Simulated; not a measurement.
# Amorphous Si₃Ge₅: pair distribution functions

Amorphous Si₃Ge₅ at 4.07 g/cm³. The cell comes from a melt at 3500 K, run with Tersoff's potential (1989) and cooled to 300 K at 20 K/ps, then annealed at 800 K for 20 ps. After that cell and atoms were relaxed with PBE. g(r) compares the number of pairs at each distance with that of a uniform spread of atoms; distances are smeared by 0.07 Å.

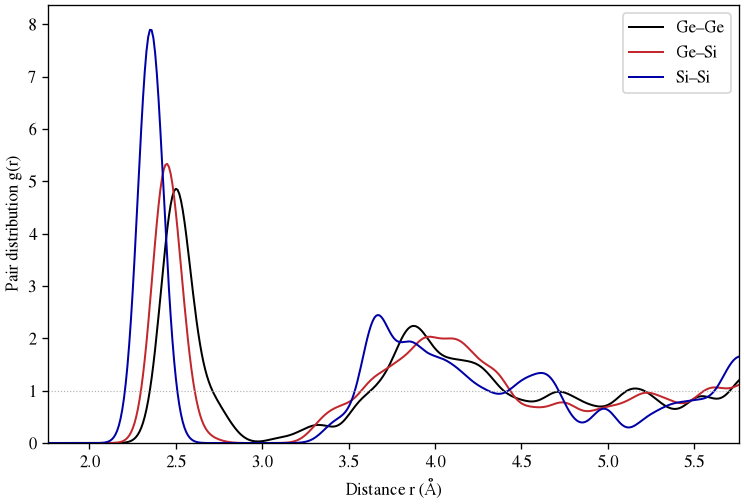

Ge–Ge bonds average 2.54 Å, Ge–Si bonds 2.46 Å and Si–Si bonds 2.36 Å. A Si atom has 1.6 Si and 2.4 Ge neighbours on average. A Ge atom has 1.4 Si and 2.6 Ge neighbours on average. Beyond 5.8 Å, half the width of the box, the cell's own copies would show.

Unless a measurement is named, the values are calculated.

Cost of the run (cell relaxation, PBE, Si3Ge5, 72 atoms, k-mesh 1×1×1, cutoff 420 eV): 4.1 min of wall time on 4 threads of AMD EPYC 9R14 (Zen 4), shared host.
